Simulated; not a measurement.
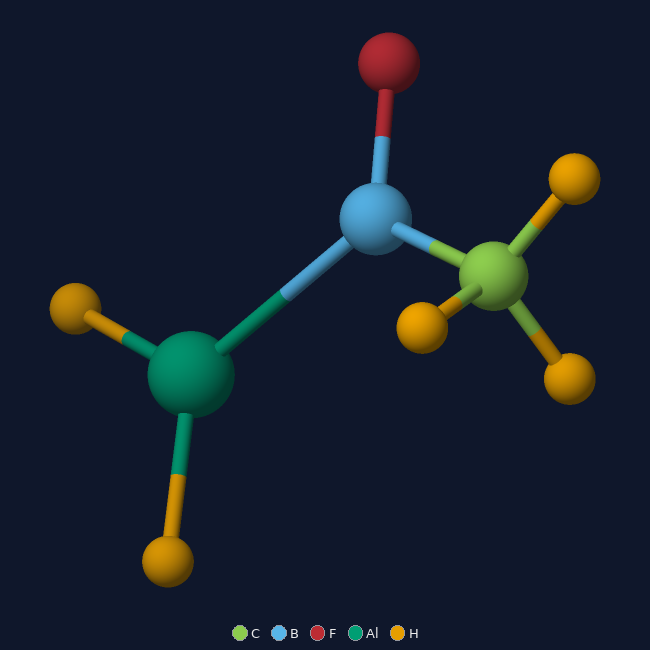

The computed structure is the end point of a PBE0-D4/def2-TZVP optimisation. No frequency run is at hand to confirm it as a minimum. Method: RKS r2SCAN-D4/def2-TZVPP.

Computed properties:

The species is CH5AlBF.
- dispersion correction: −3.2 kJ/mol

The r2SCAN-D4/def2-TZVPP run behind this (9 atoms in its input) took 4.6 s of wall time on 2 threads of Arm Neoverse V2. The host was shared, so the time is rough. The program was a development build.
